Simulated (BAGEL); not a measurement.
**[HSO2]− (SMILES O=[SH][O-]): FCI/STO-3G (density fitting with qzvpp-jkfit)**

Aim: the vertical ionisation energy of [HSO2]− at FCI/STO-3G (density fitting with qzvpp-jkfit), from 2 runs. 

Program for the calculation: BAGEL 1.2.2.

7 further runs of the same task are left out: 4 that didn't finish, 3 set aside as unsound or not needed.

### Step 1. The system as given

[HSO2]− has 4 atoms, charge -1, and is taken as a singlet. As SMILES, `O=[SH][O-]`. Geometry: relaxed at GFN2-xTB.

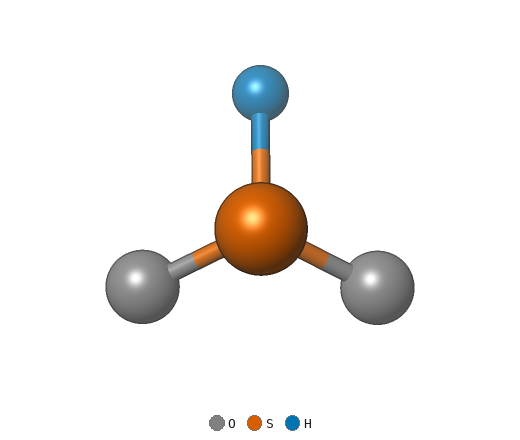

Viewed from a chosen angle; oxygen grey, sulfur orange, hydrogen blue.

### Step 2. The energy at FCI/STO-3G (density fitting with qzvpp-jkfit)

Contents of input.json:

```json
{ "bagel" : [

{
  "title" : "molecule",
  "basis" : "sto-3g",
  "df_basis" : "qzvpp-jkfit",
  "angstrom" : "true",
  "geometry" : [
    { "atom" : "O", "xyz" : [   -1.198220,    0.078790,    0.730410 ] },
    { "atom" : "S", "xyz" : [   -0.199070,   -0.294820,   -0.302710 ] },
    { "atom" : "O", "xyz" : [    1.007500,   -0.941190,    0.274450 ] },
    { "atom" : "H", "xyz" : [    0.389790,    1.157220,   -0.702150 ] }
  ]
},
{
  "title" : "hf",
  "charge" : -1
},
{
  "title" : "fci",
  "nstate" : 1,
  "charge" : -1,
  "ncore" : 7
}

]}
```

Command:

```
BAGEL_NUM_THREADS=1 BAGEL input.json > input.out
```

Log:

```text
* using 1 threads per process

  ===============================================================
  ===============================================================

  *** Geometry ***

  { "atom" : "O", "xyz" : [     -2.264308,      0.148892,      1.380275 ] },
  { "atom" : "S", "xyz" : [     -0.376188,     -0.557129,     -0.572039 ] },
  { "atom" : "O", "xyz" : [      1.903899,     -1.778591,      0.518635 ] },
  { "atom" : "H", "xyz" : [      0.736596,      2.186829,     -1.326871 ] },

  Number of auxiliary basis functions:      300

  Since a DF basis is specified, we compute 2- and 3-index integrals:
    o Being stored without compression. Storage requirement is 0.001 GB

  Number of basis functions:       20
  Number of electrons      :       33

    * METHOD: MOLECULE                             0.03

  *** RHF ***

  === Nuclear Repulsion ===
   113.6778885785

      * DIIS with orbital gradients will be used.

  === RHF iteration (sto-3g) ===
      0       -540.78760913          0.03339938           0.00
      1       -540.95430697          0.01163294           0.00
      2       -540.97647320          0.00242197           0.00
      3       -540.97888457          0.00052336           0.00
      4       -540.97900382          0.00013498           0.00
      5       -540.97900914          0.00001768           0.00
      6       -540.97900925          0.00000599           0.00
      7       -540.97900926          0.00000244           0.00
      8       -540.97900927          0.00000056           0.00
      9       -540.97900927          0.00000013           0.00
     10       -540.97900927          0.00000005           0.00
     11       -540.97900927          0.00000002           0.00
     12       -540.97900927          0.00000000           0.00
    * SCF iteration converged.

    * Permanent dipole moment:
           (    0.305454,     0.305973,     0.790616) a.u.

    * METHOD: HF                                   0.04

  ---------------------------
        FCI calculation
  ---------------------------

  Performs exactly the same way as Knowles & Handy 1984 CPL

  o alpha-beta strings
      length:           572
  o size of the space
      determinant space:  81796
      spin-adapted space: 26026

  o single displacement lists (alpha)
      length:         11440
  o single displacement lists (beta)
      length:         11440

     guess   0:   closed 1111111111...        open .............

  === FCI iteration ===

      0  0      -540.97900927     1.54e-03      0.09
      1  0      -541.08900903     8.32e-04      0.09
      2  0      -541.11194394     4.50e-04      0.09
      3  0      -541.11819940     2.95e-04      0.09
      4  0      -541.12061297     1.68e-04      0.09
      5  0      -541.12137884     8.48e-05      0.09
      6  0      -541.12158816     3.25e-05      0.09
      7  0      -541.12162176     1.67e-05      0.09
      8  0      -541.12162877     9.69e-06      0.09
      9  0      -541.12163113     5.13e-06      0.09
     10  0      -541.12163192     3.31e-06      0.09
     11  0      -541.12163222     2.11e-06      0.09
     12  0      -541.12163236     1.27e-06      0.09
     13  0      -541.12163240     7.15e-07      0.09
     14  0      -541.12163242     3.37e-07      0.09
     15  0      -541.12163242     1.61e-07      0.09
     16  0      -541.12163242     8.16e-08      0.09
     17  0      -541.12163242     4.26e-08      0.09
     18  0      -541.12163242     2.25e-08      0.09
     19  0      -541.12163242     9.18e-09      0.09
    ** throwing out 1 trial vectors **
     20  0      -541.12163242     4.38e-09      0.09
    ** throwing out 1 trial vectors **
     21  0      -541.12163242     2.09e-09      0.09
    ** throwing out 1 trial vectors **
     22  0      -541.12163242     1.03e-09      0.09
    ** throwing out 1 trial vectors **
     23  0      -541.12163242     5.19e-10      0.09
    ** throwing out 1 trial vectors **
     24  0      -541.12163242     2.79e-10      0.09
    ** throwing out 1 trial vectors **
     25  0      -541.12163242     1.42e-10      0.09
    ** throwing out 1 trial vectors **
     26  0 *    -541.12163242     6.29e-11      0.09

     * ci vector, state   0, <S^2> = -0.0000
       2222222222...     0.9209184789
       222222222.2..    -0.1035989311
       2222222b2a2..     0.0899922496
       2222222a2b2..     0.0899922496
       2222222.222..    -0.0899707651
       222222222ab..    -0.0611227874
       222222222ba..    -0.0611227874
       222a222222b..    -0.0552694777
       222b222222a..    -0.0552694777

    * METHOD: FCI                                  2.45

  ===============================================================
```

Run time: 2.7 s. Hardware: 1 thread of AMD EPYC 9R45 (Zen 5), shared host; peak memory 0.18 GiB.

### Step 3. Doublet neutral HSO2 at the same level

Contents of job.json:

```json
{ "bagel" : [

{
  "title" : "molecule",
  "basis" : "sto-3g",
  "df_basis" : "qzvpp-jkfit",
  "angstrom" : true,
  "geometry" : [
    { "atom" : "O", "xyz" : [      -1.198220,       0.078790,       0.730410 ] },
    { "atom" : "S", "xyz" : [      -0.199070,      -0.294820,      -0.302710 ] },
    { "atom" : "O", "xyz" : [       1.007500,      -0.941190,       0.274450 ] },
    { "atom" : "H", "xyz" : [       0.389790,       1.157220,      -0.702150 ] }
  ]
},

{ "title" : "hf", "charge" : 1 },

{ "title" : "fci", "nstate" : 1, "ncore" : 7, "nspin" : 1 }

]}
```

Command:

```
BAGEL_NUM_THREADS=1 BAGEL job.json > job.out
```

Log:

```text
* using 1 threads per process

  ===============================================================
  ===============================================================

  *** Geometry ***

  { "atom" : "O", "xyz" : [     -2.264308,      0.148892,      1.380275 ] },
  { "atom" : "S", "xyz" : [     -0.376188,     -0.557129,     -0.572039 ] },
  { "atom" : "O", "xyz" : [      1.903899,     -1.778591,      0.518635 ] },
  { "atom" : "H", "xyz" : [      0.736596,      2.186829,     -1.326871 ] },

  Number of auxiliary basis functions:      300

  Since a DF basis is specified, we compute 2- and 3-index integrals:
    o Being stored without compression. Storage requirement is 0.001 GB

  Number of basis functions:       20
  Number of electrons      :       33

    * METHOD: MOLECULE                             0.03

  *** RHF ***

  === Nuclear Repulsion ===
   113.6778885785

      * DIIS with orbital gradients will be used.

  === RHF iteration (sto-3g) ===
      0       -540.55365916          0.04526619           0.00
      1       -540.74647031          0.02348745           0.00
      2       -540.81035332          0.00320647           0.00
      3       -540.81488703          0.00166961           0.00
      4       -540.81678995          0.00118880           0.00
      5       -540.81748918          0.00102946           0.00
      6       -540.81853277          0.00049550           0.00
      7       -540.81884081          0.00017136           0.00
      8       -540.81886442          0.00006798           0.00
      9       -540.81886728          0.00002139           0.00
     10       -540.81886737          0.00000730           0.00
     11       -540.81886738          0.00000697           0.00
     12       -540.81886738          0.00000263           0.00
     13       -540.81886738          0.00000182           0.00
     14       -540.81886739          0.00000114           0.00
     15       -540.81886739          0.00000082           0.00
     16       -540.81886739          0.00000038           0.00
     17       -540.81886739          0.00000015           0.00
     18       -540.81886739          0.00000011           0.00
     19       -540.81886739          0.00000006           0.00
     20       -540.81886739          0.00000005           0.00
     21       -540.81886739          0.00000004           0.00
     22       -540.81886739          0.00000002           0.00
     23       -540.81886739          0.00000002           0.00
     24       -540.81886739          0.00000002           0.00
     25       -540.81886739          0.00000001           0.00
    * SCF iteration converged.

    * Permanent dipole moment:
           (   -0.170659,    -0.855268,     1.087069) a.u.

    * METHOD: HF                                   0.06

  ---------------------------
        FCI calculation
  ---------------------------

  Performs exactly the same way as Knowles & Handy 1984 CPL

  o alpha-beta strings
      length:          1001
  o size of the space
      determinant space:  204490
      spin-adapted space: 104104

  o single displacement lists (alpha)
      length:         11440
  o single displacement lists (beta)
      length:         32175

     guess   0:   closed 111111111....        open .........1...

  === FCI iteration ===

      0  0      -541.07873171     1.12e-03      0.23
      1  0      -541.24021226     6.59e-04      0.22
      2  0      -541.28003522     3.96e-04      0.22
      3  0      -541.29277149     2.49e-04      0.22
      4  0      -541.29771993     1.62e-04      0.22
      5  0      -541.29979807     1.07e-04      0.22
      6  0      -541.30065397     6.65e-05      0.22
      7  0      -541.30099286     4.51e-05      0.22
      8  0      -541.30116743     3.45e-05      0.22
      9  0      -541.30131370     3.23e-05      0.22
     10  0      -541.30143507     2.99e-05      0.22
     11  0      -541.30152556     2.46e-05      0.22
     12  0      -541.30157769     1.93e-05      0.22
     13  0      -541.30160189     1.30e-05      0.22
     14  0      -541.30161371     7.58e-06      0.22
     15  0      -541.30161795     4.42e-06      0.22
     16  0      -541.30161931     2.56e-06      0.22
     17  0      -541.30161972     1.35e-06      0.23
     18  0      -541.30161985     7.25e-07      0.23
     19  0      -541.30161988     4.14e-07      0.22
    ** throwing out 1 trial vectors **
     20  0      -541.30161990     2.37e-07      0.22
    ** throwing out 1 trial vectors **
     21  0      -541.30161990     1.60e-07      0.22
    ** throwing out 1 trial vectors **
     22  0      -541.30161990     1.11e-07      0.22
    ** throwing out 1 trial vectors **
     23  0      -541.30161990     7.64e-08      0.22
    ** throwing out 1 trial vectors **
     24  0      -541.30161990     4.61e-08      0.22
    ** throwing out 1 trial vectors **
     25  0      -541.30161990     2.77e-08      0.22
    ** throwing out 1 trial vectors **
     26  0      -541.30161990     1.67e-08      0.22
    ** throwing out 1 trial vectors **
     27  0      -541.30161990     1.20e-08      0.22
    ** throwing out 1 trial vectors **
     28  0      -541.30161990     8.77e-09      0.22
    ** throwing out 1 trial vectors **
     29  0      -541.30161990     7.53e-09      0.23
    ** throwing out 1 trial vectors **
     30  0      -541.30161990     6.87e-09      0.23
    ** throwing out 1 trial vectors **
     31  0      -541.30161990     6.44e-09      0.22
    ** throwing out 1 trial vectors **
     32  0      -541.30161990     5.51e-09      0.22
    ** throwing out 1 trial vectors **
     33  0      -541.30161990     4.08e-09      0.22
    ** throwing out 1 trial vectors **
     34  0      -541.30161990     2.47e-09      0.22
    ** throwing out 1 trial vectors **
     35  0      -541.30161990     1.41e-09      0.22
    ** throwing out 1 trial vectors **
     36  0      -541.30161990     8.28e-10      0.22
    ** throwing out 1 trial vectors **
     37  0      -541.30161990     4.83e-10      0.22
    ** throwing out 1 trial vectors **
     38  0      -541.30161990     2.66e-10      0.22
    ** throwing out 1 trial vectors **
     39  0      -541.30161990     1.50e-10      0.22
    ** throwing out 1 trial vectors **
     40  0 *    -541.30161990     8.76e-11      0.21

     * ci vector, state   0, <S^2> = 0.7500
       222222222a...    -0.8379577094
       2222222b2aa..    -0.2224486163
       2222222a2ab..     0.1363561552
       2222222.22a..    -0.1198676571
       222222b2a2a..     0.1139316657
       2222a22222...     0.1095256684
       22222222.2a..     0.0998720319
       22222222ba..a    -0.0874256982
       2222222.2a2..    -0.0863421212
       2222222a2ba..    -0.0860924612
       222222222..a.    -0.0842543206
       222222b2a2.a.    -0.0788262843
       222222a2a2b..    -0.0784064930
       2222222a2.2..    -0.0779394124
       22222222ab..a    -0.0741583390
       222222a2a2.b.     0.0691611810
       2222222ba2..a     0.0607015516
       22222222.2.a.     0.0579977890
       222222222.a..    -0.0531152589

    * METHOD: FCI                                  9.19

  ===============================================================
```

It took 9.6 s on 1 thread of AMD EPYC 9R45 (Zen 5), shared host; peak memory 0.4 GiB.

### Step 4. Results

Level: FCI/STO-3G (density fitting with qzvpp-jkfit), 7 core orbitals frozen.

| quantity | value |
| --- | --- |
| singlet [HSO2]−: total energy | -541.12163 Eh |
| doublet neutral HSO2: total energy | -541.30162 Eh |
| vertical detachment energy (to the doublet neutral) | -4.898 eV |

The species is unbound against losing an electron at this level, by 4.90 eV (−113 kcal/mol); missing correlation or diffuse functions can give that sign where the real anion is bound. In a minimal basis such a difference can be off by several eV, whatever the method.
